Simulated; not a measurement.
# BN: one candidate structure, part 2 of 4

Where does BN go from the start given, ZrSi type (Cmcm, No. 63)?

DFT PBE, scalar-relativistic, plane waves, PAW. The steps go on from the part before.

## (3) Coarse relaxation (candidate A)

Contents of input.yaml:

```yaml
crystal:
  lattice:
    - [1.5402108943, -4.057989224, 0.0]
    - [1.5402108943, 4.057989224, 0.0]
    - [0.0, 0.0, 3.0673275409]
  atoms:
    - { symbol: B, position: [0.3544, 0.6456, 0.75] }
    - { symbol: B, position: [0.6456, 0.3544, 0.25] }
    - { symbol: "N", position: [0.0776, 0.9224, 0.75] }
    - { symbol: "N", position: [0.9224, 0.0776, 0.25] }
basis:
  ecutwfc: 420
kpoints:
  mp_grid: { grid: [6, 6, 6] }
hamiltonian:
  xc: pbe
scf:
  occupations: { method: gaussian, width: 0.1 }
  lower_state_search: "off"
output:
  forces: true
  stress: true
  eigenvalues: true
relax:
  adjacent_minimum: "off"
  f_tol: 0.04
  max_steps: 70
  cell: { stress_tol: 0.4 }
```

The run is started by

```sh
$ dft run input.yaml --threads 1 --pin off --max-ram 2560MiB --backend cpu --events-out ev --progress --plain --runs-dir out
```

Standard output:

```text
Warning: RAYON_NUM_THREADS=1 ignored (pool sized by the plan → 1); use --threads N
Engine: dft, aarch64-unknown-linux-gnu
Pseudopotentials: kind: paw
Pseudopotential: B, paw, valence charge 3, recommended cutoff 420 eV (normal), B.paw
Pseudopotential: N, paw, valence charge 5, recommended cutoff 420 eV (normal), N.paw
Functional definition: PBE
  parameter kappa = 0.804
  parameter beta = 0.06672455060314922
  exchange = pbe_x(kappa = kappa, mu = beta*pi^2/3)
  correlation = pbe_c(beta = beta)
Crystal: 4 atoms, lattice volume = 38.343 Å³
Basis set: ecut = 420 eV, 771 PW (Γ), exchange–correlation on 60×60×48 points (8 copies of the dense FFT grid, shifted against one another)
Bands: 12, of which v1, the nominal top of the filled ones, is band 8 counted from 1 (7 counted from 0)
Symmetry: 8 space group operations
Space group: Cmcm (ITA 63), of the structure as read, at distance tolerance 3.4e-5 Å
k-points: 52 of 216
Non-local potential: B, projectors of the file, l = 0: 2, l = 1: 2, l = 2: 1
Non-local potential: N, projectors of the file, l = 0: 2, l = 1: 2, l = 2: 1
PAW form: soft (Blöchl's): semilocal exchange-correlation on the pseudo side does not see the compensation charge
PAW one-centre angular grid: B, 110 points (default); XC on 64 Gauss nodes
PAW one-centre angular grid: N, 110 points (default); XC on 64 Gauss nodes
Initial density: superposition of atomic densities (neutral atoms: chi_scale 0, normalization atom), corrected by the library's trained network
Initial wavefunctions: pseudopotential atomic-orbital guess
Functional: x = pbe(κ = 0.804, μ = 0.2195149727645171), c = pbe(β = 0.06672455060314922)
SCF iter   1: F=—  HF=-1067.484182 eV  |F-HF|=—  |Δ(HF+E_count)|=         —  Δρ=7.85e-3  dr2=1.37e-2  ethr=1.77e-3  ⟨swp⟩=4.7  Hψ=3132  notcnv=0
preconditioner: auto → none  [metal: Δε(μ)=0.046 eV  Ē_g=8.982 eV  σ=0.100 eV  W_gap=0.25  n_scr=8 (ndim 8)  ℏωp=24.0 eV  f_vac=0.000  D(μ)=1.42/eV (n_scr^D=12)  sad-step TF]
SCF iter   2: F=—  HF=-1067.481367 eV  |F-HF|=—  |Δ(HF+E_count)|=   2.82e-3  Δρ=4.02e-3  dr2=4.17e-3  ethr=8.59e-5  ⟨swp⟩=1.0  Hψ=1040  notcnv=0
SCF iter   3: F=—  HF=-1067.480910 eV  |F-HF|=—  |Δ(HF+E_count)|=   4.57e-4  Δρ=3.91e-4  dr2=3.20e-5  ethr=2.60e-5  ⟨swp⟩=2.4  Hψ=967  notcnv=0
SCF iter   4: F=—  HF=-1067.480901 eV  |F-HF|=—  |Δ(HF+E_count)|=   8.80e-6  Δρ=1.02e-4  dr2=4.97e-6  ethr=2.00e-7  ⟨swp⟩=2.2  Hψ=992  notcnv=0
SCF iter   5: F=—  HF=-1067.480900 eV  |F-HF|=—  |Δ(HF+E_count)|=   7.33e-7  Δρ=3.92e-5  dr2=1.00e-6  ethr=3.10e-8  ⟨swp⟩=2.1  Hψ=948  notcnv=0
SCF iter   6: F=-1067.480900 eV  HF=-1067.480900 eV  |F-HF|=1.41e-8  |Δ(HF+E_count)|=   2.19e-7  Δρ=9.24e-6  dr2=2.70e-8  ethr=6.25e-10  ⟨swp⟩=2.9  Hψ=2305  notcnv=0
SCF 1 converged in 6 iterations: F = -1067.480900 eV  dr2 = 2.70e-8
relax step   1: F+E_penalty+E_count = -1067.48089979 eV  Δ(F+E_penalty+E_count) = +0.000e0 eV  max|allowed force component| = 3.074e0 eV/Å  Δτ_max = 0.0000 Å  P = -25.554 GPa  Ω = 38.343 Å³  (6 SCF iters, dr2 threshold 1.00e-7 eV, accepted)
Crystal: 4 atoms, lattice volume = 34.296 Å³
Basis set: ecut = 420 eV, 653 PW (Γ), exchange–correlation on 60×60×48 points (8 copies of the dense FFT grid, shifted against one another)
Initial density: handed on by an earlier stage of this run
Initial wavefunctions: those handed on with the density
iter 1 solved again at ethr=2.55e-3 eV; its pass at ethr=3.10e-3 eV (dr2=4.08e-1 eV) is discarded
SCF iter   1: F=—  HF=-1069.418106 eV  |F-HF|=—  |Δ(HF+E_count)|=         —  Δρ=3.62e-2  dr2=4.11e-1  ethr=2.55e-3  ⟨swp⟩=1.0  Hψ=4790  notcnv=0
preconditioner: auto → none  [metal: Δε(μ)=0.061 eV  Ē_g=9.859 eV  σ=0.100 eV  W_gap=0.33  n_scr=8 (ndim 8)  ℏωp=25.4 eV  f_vac=0.000  D(μ)=1.53/eV (n_scr^D=12)]
SCF iter   2: F=—  HF=-1069.351749 eV  |F-HF|=—  |Δ(HF+E_count)|=   6.64e-2  Δρ=8.13e-3  dr2=9.45e-3  ethr=2.55e-3  ⟨swp⟩=2.8  Hψ=1058  notcnv=0
SCF iter   3: F=—  HF=-1069.352331 eV  |F-HF|=—  |Δ(HF+E_count)|=   5.82e-4  Δρ=3.10e-3  dr2=1.20e-3  ethr=5.91e-5  ⟨swp⟩=1.2  Hψ=694  notcnv=0
SCF iter   4: F=—  HF=-1069.352689 eV  |F-HF|=—  |Δ(HF+E_count)|=   3.57e-4  Δρ=6.53e-4  dr2=2.89e-4  ethr=7.52e-6  ⟨swp⟩=2.3  Hψ=912  notcnv=0
SCF iter   5: F=—  HF=-1069.352595 eV  |F-HF|=—  |Δ(HF+E_count)|=   9.34e-5  Δρ=1.16e-4  dr2=1.46e-6  ethr=1.81e-6  ⟨swp⟩=2.1  Hψ=915  notcnv=0
SCF iter   6: F=-1069.352595 eV  HF=-1069.352595 eV  |F-HF|=3.32e-8  |Δ(HF+E_count)|=   1.39e-8  Δρ=1.21e-5  dr2=5.19e-8  ethr=2.50e-9  ⟨swp⟩=5.2  Hψ=2958  notcnv=0
SCF 2 converged in 6 iterations: F = -1069.352595 eV  dr2 = 5.19e-8
relax step   2: F+E_penalty+E_count = -1069.35259530 eV  Δ(F+E_penalty+E_count) = -1.872e0 eV  max|allowed force component| = 5.560e0 eV/Å  Δτ_max = 0.1090 Å  P = -32.307 GPa  Ω = 34.296 Å³  energy of the carried Pulay correction = +1.440e-2 eV  (6 SCF iters, dr2 threshold 4.00e-7 eV, accepted)
Crystal: 4 atoms, lattice volume = 31.114 Å³
Basis set: ecut = 420 eV, 617 PW (Γ), exchange–correlation on 60×60×48 points (8 copies of the dense FFT grid, shifted against one another)
SCF iter   1: F=—  HF=-1073.169462 eV  |F-HF|=—  |Δ(HF+E_count)|=         —  Δρ=6.39e-2  dr2=1.25e0  ethr=3.10e-3  ⟨swp⟩=5.4  Hψ=3895  notcnv=0
preconditioner: auto → none  [insulator: Δε(μ)=0.140 eV  Ē_g=11.296 eV  σ=0.100 eV  W_gap=0.55  n_scr=8 (ndim 8)  ℏωp=26.6 eV  f_vac=0.000  D(μ)=0.78/eV (n_scr^D=2)  ε∞_Penn≈6.6]
SCF iter   2: F=—  HF=-1072.911711 eV  |F-HF|=—  |Δ(HF+E_count)|=   2.58e-1  Δρ=1.22e-2  dr2=2.23e-2  ethr=3.10e-3  ⟨swp⟩=2.8  Hψ=1489  notcnv=0
SCF iter   3: F=—  HF=-1072.911377 eV  |F-HF|=—  |Δ(HF+E_count)|=   3.34e-4  Δρ=4.86e-3  dr2=2.84e-3  ethr=1.39e-4  ⟨swp⟩=2.4  Hψ=946  notcnv=0
SCF iter   4: F=—  HF=-1072.912132 eV  |F-HF|=—  |Δ(HF+E_count)|=   7.55e-4  Δρ=1.28e-3  dr2=6.53e-4  ethr=1.78e-5  ⟨swp⟩=2.2  Hψ=918  notcnv=0
SCF iter   5: F=—  HF=-1072.911975 eV  |F-HF|=—  |Δ(HF+E_count)|=   1.57e-4  Δρ=2.08e-4  dr2=1.24e-5  ethr=4.08e-6  ⟨swp⟩=2.0  Hψ=900  notcnv=0
SCF iter   6: F=—  HF=-1072.911985 eV  |F-HF|=—  |Δ(HF+E_count)|=   9.40e-6  Δρ=1.05e-4  dr2=3.84e-6  ethr=7.75e-8  ⟨swp⟩=2.1  Hψ=925  notcnv=0
SCF iter   7: F=-1072.911984 eV  HF=-1072.911984 eV  |F-HF|=7.11e-8  |Δ(HF+E_count)|=   6.49e-7  Δρ=1.74e-5  dr2=9.26e-8  ethr=2.50e-9  ⟨swp⟩=3.1  Hψ=2352  notcnv=0
SCF 3 converged in 7 iterations: F = -1072.911984 eV  dr2 = 9.26e-8
relax step   3: F+E_penalty+E_count = -1072.91198383 eV  Δ(F+E_penalty+E_count) = -3.559e0 eV  max|allowed force component| = 6.181e0 eV/Å  Δτ_max = 0.1988 Å  P = -43.806 GPa  Ω = 31.114 Å³  energy of the carried Pulay correction = +2.691e-2 eV  (7 SCF iters, dr2 threshold 4.00e-7 eV, accepted)
[... from here on, the SCF cycles and remarks between the steps are left out ...]
relax step   4: F+E_penalty+E_count = -1075.94150478 eV  Δ(F+E_penalty+E_count) = -3.030e0 eV  max|allowed force component| = 2.655e0 eV/Å  Δτ_max = 0.1960 Å  P = -30.109 GPa  Ω = 28.386 Å³  energy of the carried Pulay correction = +3.858e-2 eV  (7 SCF iters, dr2 threshold 4.00e-7 eV, accepted)
relax step   5: F+E_penalty+E_count = -1076.85878281 eV  Δ(F+E_penalty+E_count) = -9.173e-1 eV  max|allowed force component| = 1.392e0 eV/Å  Δτ_max = 0.0909 Å  P = +4.040 GPa  Ω = 25.960 Å³  energy of the carried Pulay correction = +4.980e-2 eV  (7 SCF iters, dr2 threshold 4.00e-7 eV, accepted)
relax step   6: F+E_penalty+E_count = -1077.30300239 eV  Δ(F+E_penalty+E_count) = -4.442e-1 eV  max|allowed force component| = 2.167e-1 eV/Å  Δτ_max = 0.0169 Å  P = +2.011 GPa  Ω = 25.573 Å³  energy of the carried Pulay correction = +5.167e-2 eV  (6 SCF iters, dr2 threshold 4.00e-7 eV, accepted)
relax step   7: F+E_penalty+E_count = -1077.44973801 eV  Δ(F+E_penalty+E_count) = -1.467e-1 eV  max|allowed force component| = 1.117e-1 eV/Å  Δτ_max = 0.0332 Å  P = +4.286 GPa  Ω = 26.268 Å³  energy of the carried Pulay correction = +4.833e-2 eV  (6 SCF iters, dr2 threshold 4.00e-7 eV, accepted)
relax step   8: F+E_penalty+E_count = -1077.51825093 eV  Δ(F+E_penalty+E_count) = -6.851e-2 eV  max|allowed force component| = 7.567e-2 eV/Å  Δτ_max = 0.0266 Å  P = +2.242 GPa  Ω = 27.296 Å³  energy of the carried Pulay correction = +4.352e-2 eV  (6 SCF iters, dr2 threshold 4.00e-7 eV, accepted)
relax step   9: F+E_penalty+E_count = -1077.54109839 eV  Δ(F+E_penalty+E_count) = -2.285e-2 eV  max|allowed force component| = 7.984e-2 eV/Å  Δτ_max = 0.0298 Å  P = +0.374 GPa  Ω = 28.435 Å³  energy of the carried Pulay correction = +3.837e-2 eV  (6 SCF iters, dr2 threshold 4.00e-7 eV, accepted)
relax step  10: F+E_penalty+E_count = -1077.54071434 eV  Δ(F+E_penalty+E_count) = +3.840e-4 eV  max|allowed force component| = 4.259e-2 eV/Å  Δτ_max = 0.0163 Å  P = +0.041 GPa  Ω = 28.981 Å³  energy of the carried Pulay correction = +3.596e-2 eV  (5 SCF iters, dr2 threshold 4.00e-7 eV, accepted)
relax step  11: F+E_penalty+E_count = -1077.54134522 eV  Δ(F+E_penalty+E_count) = -6.309e-4 eV  max|allowed force component| = 2.967e-3 eV/Å  Δτ_max = 0.0033 Å  P = -0.025 GPa  Ω = 28.879 Å³  energy of the carried Pulay correction = +3.640e-2 eV  (5 SCF iters, dr2 threshold 1.13e-7 eV, accepted)
relax step  12: F+E_penalty+E_count = -1077.58481241 eV  Δ(F+E_penalty+E_count) = -4.347e-2 eV  max|allowed force component| = 9.422e-2 eV/Å  Δτ_max = 0.0000 Å  P = +1.331 GPa  Ω = 28.879 Å³  stress off target by 4.93e0 GPa  SCF on the basis re-selected at this cell (its energy is not comparable with the rows above)  (6 SCF iters)
relax step  13: F+E_penalty+E_count = -1077.59670705 eV  Δ(F+E_penalty+E_count) = -1.189e-2 eV  max|allowed force component| = 3.897e-2 eV/Å  Δτ_max = 0.0247 Å  P = +0.657 GPa  Ω = 29.936 Å³  energy of the carried Pulay correction = -5.529e-3 eV  (5 SCF iters, dr2 threshold 4.00e-7 eV, accepted)
relax step  14: F+E_penalty+E_count = -1077.59480599 eV  Δ(F+E_penalty+E_count) = +1.901e-3 eV  max|allowed force component| = 3.770e-2 eV/Å  Δτ_max = 0.0145 Å  P = -0.924 GPa  Ω = 30.685 Å³  energy of the carried Pulay correction = -9.337e-3 eV  (6 SCF iters, dr2 threshold 4.00e-7 eV, accepted)
relax step  15: F+E_penalty+E_count = -1077.59561918 eV  Δ(F+E_penalty+E_count) = -8.132e-4 eV  max|allowed force component| = 2.048e-2 eV/Å  Δτ_max = 0.0018 Å  P = +0.452 GPa  Ω = 30.589 Å³  energy of the carried Pulay correction = -8.845e-3 eV  (5 SCF iters, dr2 threshold 4.00e-7 eV, accepted)
relax step  16: F+E_penalty+E_count = -1077.59586629 eV  Δ(F+E_penalty+E_count) = -2.471e-4 eV  max|allowed force component| = 1.577e-3 eV/Å  Δτ_max = 0.0018 Å  P = +0.001 GPa  Ω = 30.563 Å³  energy of the carried Pulay correction = -8.717e-3 eV  (4 SCF iters, dr2 threshold 4.00e-7 eV, accepted)
relax step  17: F+E_penalty+E_count = -1077.61141802 eV  Δ(F+E_penalty+E_count) = -1.555e-2 eV  max|allowed force component| = 1.498e-2 eV/Å  Δτ_max = 0.0000 Å  P = +0.689 GPa  Ω = 30.563 Å³  stress off target by 1.52e0 GPa  SCF on the basis re-selected at this cell (its energy is not comparable with the rows above)  (6 SCF iters)
relax step  18: F+E_penalty+E_count = -1077.61163988 eV  Δ(F+E_penalty+E_count) = -2.219e-4 eV  max|allowed force component| = 5.909e-3 eV/Å  Δτ_max = 0.0159 Å  P = +0.352 GPa  Ω = 31.317 Å³  energy of the carried Pulay correction = -4.216e-3 eV  (5 SCF iters, dr2 threshold 4.00e-7 eV, accepted)
relax step  19: F+E_penalty+E_count = -1077.60884171 eV  Δ(F+E_penalty+E_count) = +2.798e-3 eV  max|allowed force component| = 1.007e-2 eV/Å  Δτ_max = 0.0135 Å  P = +0.148 GPa  Ω = 31.958 Å³  energy of the carried Pulay correction = -8.303e-3 eV  (5 SCF iters, dr2 threshold 4.00e-7 eV, accepted)
relax step  20: F+E_penalty+E_count = -1077.61913617 eV  Δ(F+E_penalty+E_count) = -1.029e-2 eV  max|allowed force component| = 1.930e-2 eV/Å  Δτ_max = 0.0000 Å  P = +0.318 GPa  Ω = 31.958 Å³  stress off target by 8.29e-1 GPa  SCF on the basis re-selected at this cell (its energy is not comparable with the rows above)  (6 SCF iters)
relax step  21: F+E_penalty+E_count = -1077.61785364 eV  Δ(F+E_penalty+E_count) = +1.283e-3 eV  max|allowed force component| = 3.552e-2 eV/Å  Δτ_max = 0.0088 Å  P = +0.065 GPa  Ω = 32.446 Å³  energy of the carried Pulay correction = -2.542e-3 eV  (5 SCF iters, dr2 threshold 4.00e-7 eV, accepted)
relax step  22: F+E_penalty+E_count = -1077.61592632 eV  Δ(F+E_penalty+E_count) = +1.927e-3 eV  max|allowed force component| = 1.460e-2 eV/Å  Δτ_max = 0.0090 Å  P = +0.067 GPa  Ω = 32.869 Å³  energy of the carried Pulay correction = -4.951e-3 eV  (5 SCF iters, dr2 threshold 4.00e-7 eV, accepted)
relax step  23: F+E_penalty+E_count = -1077.61563635 eV  Δ(F+E_penalty+E_count) = +2.900e-4 eV  max|allowed force component| = 2.488e-3 eV/Å  Δτ_max = 0.0013 Å  P = +0.004 GPa  Ω = 32.926 Å³  energy of the carried Pulay correction = -5.293e-3 eV  (4 SCF iters, dr2 threshold 4.00e-7 eV, accepted)
iter 1 solved again at ethr=2.05e-7 eV; its pass at ethr=3.10e-3 eV (dr2=3.28e-5 eV) is discarded
SCF iter   1: F=—  HF=-1077.621796 eV  |F-HF|=—  |Δ(HF+E_count)|=         —  Δρ=3.32e-4  dr2=4.75e-6  ethr=2.05e-7  ⟨swp⟩=3.7  Hψ=6092  notcnv=0
preconditioner: auto → none  [insulator: Δε(μ)=0.749 eV  Ē_g=14.630 eV  σ=0.100 eV  W_gap=1.00  n_scr=4 (ndim 8)  ℏωp=25.9 eV  f_vac=0.184  D(μ)=0.00/eV (n_scr^D=0)  ε∞_Penn≈4.1]
SCF iter   2: F=—  HF=-1077.621797 eV  |F-HF|=—  |Δ(HF+E_count)|=   1.21e-6  Δρ=1.62e-4  dr2=1.17e-6  ethr=2.97e-8  ⟨swp⟩=2.3  Hψ=1018  notcnv=0
SCF iter   3: F=—  HF=-1077.621803 eV  |F-HF|=—  |Δ(HF+E_count)|=   5.63e-6  Δρ=5.24e-5  dr2=4.14e-7  ethr=7.31e-9  ⟨swp⟩=2.0  Hψ=1015  notcnv=0
SCF iter   4: F=—  HF=-1077.621803 eV  |F-HF|=—  |Δ(HF+E_count)|=   1.43e-7  Δρ=6.25e-6  dr2=4.01e-9  ethr=2.58e-9  ⟨swp⟩=2.0  Hψ=996  notcnv=0
SCF iter   5: F=-1077.621803 eV  HF=-1077.621803 eV  |F-HF|=6.96e-10  |Δ(HF+E_count)|=   5.25e-9  Δρ=1.31e-6  dr2=1.03e-9  ethr=1.60e-11  ⟨swp⟩=6.3  Hψ=3098  notcnv=0
SCF 24 converged in 5 iterations: F = -1077.621803 eV  dr2 = 1.03e-9
relax step  24: F+E_penalty+E_count = -1077.62180265 eV  Δ(F+E_penalty+E_count) = -6.166e-3 eV  max|allowed force component| = 5.347e-3 eV/Å  Δτ_max = 0.0000 Å  P = +0.080 GPa  Ω = 32.926 Å³  stress off target by 3.61e-1 GPa  SCF on the basis re-selected at this cell (its energy is not comparable with the rows above)  (5 SCF iters)
basis re-selected at this cell: Δ(F+E_penalty+E_count) = -6.166e-3 eV, ΔP = +0.076 GPa vs the last step (what re-selecting the basis moved, of the pressure what is left beyond the Pulay correction that the steps carried, after the strain that the cell walked since its last selection, with what the two solves' SCF thresholds leave and, on support functions, any second-order correction that the steps lacked; it is no measure of the basis error at this ecutwfc). This SCF's stress stands 3.61e-1 GPa from its target on what of the cell is left free (relax.cell.stress_tol is 4.00e-1 GPa) and its largest allowed force component is 5.35e-3 eV/Å (relax.f_tol is 4.00e-2 eV/Å): within both
SCF converged after 5 iterations
Free energy (F): -1077.621803 eV
Harris-Foulkes:  -1077.621803 eV  (|F-HF|=6.96e-10)
Internal energy: -1077.621803 eV  (E = F + TS)
E sigma→0 (E₀):  -1077.621803 eV
Fermi energy:    8.018588 eV
--- Per-component energies (eV) ---
  E_band       = -11.760909
  E_kinetic    = 363.639739
  E_local      = -941.601019  (includes V_loc(G=0)·N_el)
  E_nonlocal   = 112.622021
  E_hartree    = 363.418662
  E_xc         = -184.777126
  E_vxc        = -229.752240  (∫ρ·V_xc dr)
  E_paw        = -411.539275  (= ΣΔE_a)
  E_vpaw       = -43.507732  (= ΣTr[D̂ρ^β])
  E_aug_tail   = 0.000188  (compensation charges beyond the density's cutoff)
  E_ewald      = -379.384994
  E_smearing   = -0.000000  (= −TS)
  E_closure    = -0.000000  (closes the sum)
  Σ components = -1077.621803   (vs F -1077.621803, Δ=0.00e0)
--- Forces (eV/Å), atoms counted from 1 ---
  atom   1  B      0.00000000    -0.00534654     0.00000000
  atom   2  B      0.00000000     0.00534654     0.00000000
  atom   3  N      0.00000000     0.00283383     0.00000000
  atom   4  N      0.00000000    -0.00283383     0.00000000
  max |Σ_I F_I| component: 8.67e-19 eV/Å
--- Stress (GPa, compression-positive) ---
       -0.060193       0.000000       0.000000
        0.000000       0.360874       0.000000
        0.000000       0.000000      -0.061008
  P = ⅓ Tr σ = 0.0799 GPa (0.799 kbar)
--- Band table (eV; the first three rows and the last of 52) ---
  k-point 0: bands = ["-14.2519", "-9.1928", "-0.9528", "2.8777", "2.8869", "4.9247", "6.1747", "6.1782", "12.5136", "13.6860", "14.9860", "15.0200"]
  k-point 1: bands = ["-13.7321", "-8.8676", "-0.3922", "0.1093", "3.4658", "4.0535", "5.9279", "6.6320", "13.2834", "13.7304", "14.5719", "15.6354"]
  k-point 2: bands = ["-12.2225", "-8.4942", "-2.9206", "0.3340", "1.3312", "5.1085", "5.7225", "7.6367", "12.8157", "14.6041", "14.9219", "14.9519"]
  k-point 51: bands = ["-10.0027", "-10.0027", "-2.5664", "-2.5664", "3.8460", "3.8460", "7.2224", "7.2224", "13.1379", "13.1379", "14.1122", "14.1122"]
--- Relaxed structure (20 steps of the walk, 20 accepted, 4 SCFs on fresh bases) ---
  F+E_penalty+E_count = -1077.62180265 eV   max|allowed force component| = 5.347e-3 eV/Å   (the final SCF, on the basis selected at the relaxed cell)
  cell:  # Å, volume = 32.9259 Å³
    - [1.212350729360982, -5.5994498660428755, 0.0]
    - [1.212350729360982, 5.5994498660428755, 0.0]
    - [0.0, 0.0, 2.4251223982791976]
  atoms:
    - { symbol: B, position: [0.3136363107299054, 0.6863636892700946, 0.75] }
    - { symbol: B, position: [0.6863636892700946, 0.31363631072990544, 0.25] }
    - { symbol: N, position: [0.17090681537123054, 0.8290931846287695, 0.75] }
    - { symbol: N, position: [0.8290931846287695, 0.17090681537123054, 0.25] }
```

It took 46 s on 1 thread of Arm Neoverse V1, shared host; peak memory 0.31 GiB.

Relaxation path:

| step | E - E(step 1) (eV/cell) | largest force component (eV/Å) | pressure (GPa) | volume (Å³) |
| --- | --- | --- | --- | --- |
| 1 | 0.0000 | 3.0745 | -25.55 | 38.34 |
| 2 | -1.8717 | 5.5597 | -32.31 | 34.30 |
| 3 | -5.4311 | 6.1808 | -43.81 | 31.11 |
| 4 | -8.4606 | 2.6546 | -30.11 | 28.39 |
| 5 | -9.3779 | 1.3915 | 4.04 | 25.96 |
| 6 | -9.8221 | 0.2167 | 2.01 | 25.57 |
| 7 | -9.9688 | 0.1117 | 4.29 | 26.27 |
| 8 | -10.0374 | 0.0757 | 2.24 | 27.30 |
| 9 | -10.0602 | 0.0798 | 0.37 | 28.43 |
| 10 | -10.0598 | 0.0426 | 0.04 | 28.98 |
| 11 | -10.0604 | 0.0030 | -0.03 | 28.88 |
| 12 | -10.1039 | 0.0942 | 1.33 | 28.88 |
| 13 | -10.1158 | 0.0390 | 0.66 | 29.94 |
| 14 | -10.1139 | 0.0377 | -0.92 | 30.69 |
| 15 | -10.1147 | 0.0205 | 0.45 | 30.59 |
| 16 | -10.1150 | 0.0016 | 0.00 | 30.56 |
| 17 | -10.1305 | 0.0150 | 0.69 | 30.56 |
| 18 | -10.1307 | 0.0059 | 0.35 | 31.32 |
| 19 | -10.1279 | 0.0101 | 0.15 | 31.96 |
| 20 | -10.1382 | 0.0193 | 0.32 | 31.96 |
| 21 | -10.1370 | 0.0355 | 0.07 | 32.45 |
| 22 | -10.1350 | 0.0146 | 0.07 | 32.87 |
| 23 | -10.1347 | 0.0025 | 0.00 | 32.93 |
| 24 | -10.1409 | 0.0053 | 0.08 | 32.93 |

Step 1 is the start. Steps 12, 17, 20, 24 each repeat the geometry before them on a plane-wave basis chosen anew, so the energy can jump there without any move. The walk judges its steps with a correction for the finite basis (Pulay term) that this column leaves out, so accepted steps can climb here and lower ones be refused.

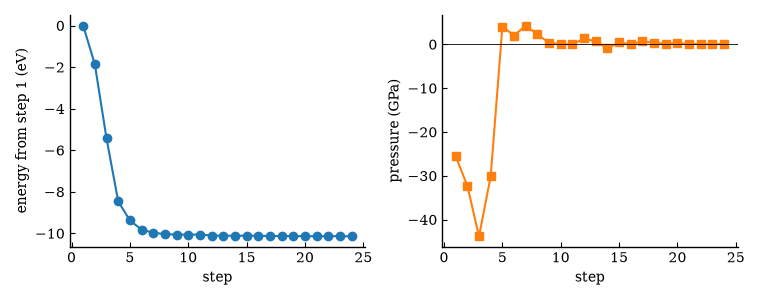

Energy and pressure along the relaxation.

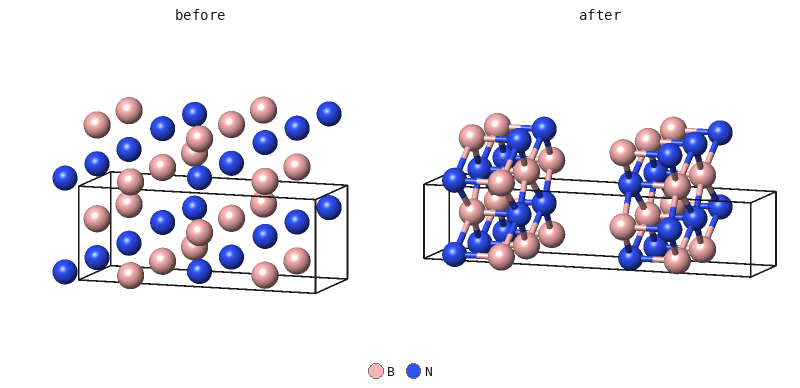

Before and after, at one scale.

Lengths and angles in the start's conventional setting:

|  | before | after | change |
| --- | --- | --- | --- |
| a (Å) | 3.080 | 2.425 | -21.3 % |
| b (Å) | 8.116 | 11.199 | +38.0 % |
| c (Å) | 3.067 | 2.425 | -20.9 % |
| volume (Å³/atom) | 9.59 | 8.23 | -14.1 % |
| shortest distance (Å) | 1.985 | 1.598 | -19.5 % |
| space group (0.01 Å) | Cmcm | Cmcm | same |

The run keeps the 8 symmetry operations of the start, so it could not have lowered the symmetry.

[end of part 2 of 4]
